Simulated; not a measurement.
# Band structure of 1T-HfS₂ bilayer

1T-HfS₂ bilayer, a = 3.612 Å in the plane. The plot shows bands calculated with the PBE functional (a plane-wave cutoff of 420 eV and 18 × 18 × 1 k-points). Zero is the top of the valence band.

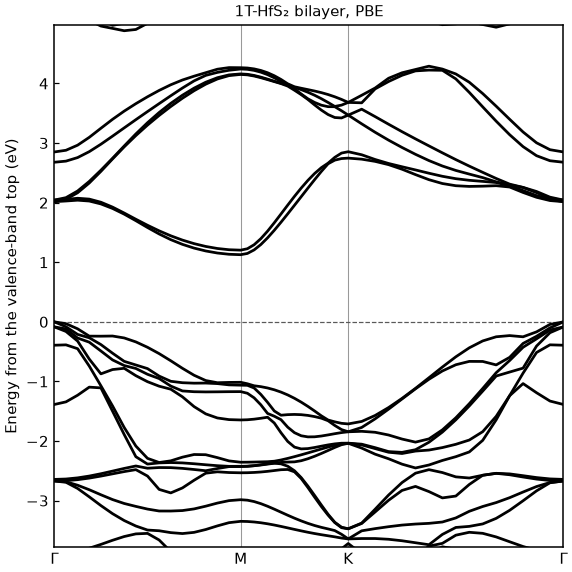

On the lines shown, the highest filled state is at Γ, the lowest empty one at M. The gap between them is 1.13 eV and indirect; the smallest vertical gap is 2.01 eV, between M and Γ (about 44 % of the way from M). PBE as a rule gives too small a gap, so the measured one is probably larger. Spin–orbit coupling is left out.

| point | highest filled (eV) | lowest empty (eV) | difference (eV) |
| --- | --- | --- | --- |
| Γ | 0.00 | 2.02 | 2.02 |
| M | −1.01 | 1.13 | 2.14 |
| K | −1.71 | 2.75 | 4.46 |

Cost of the run (SCF, bands and DOS, PBE-D3(BJ), HfS2, 6 atoms, k-mesh 18×18×1, cutoff 420 eV): 29 s of wall time on 4 threads of Intel Xeon at 2.70GHz, shared host.
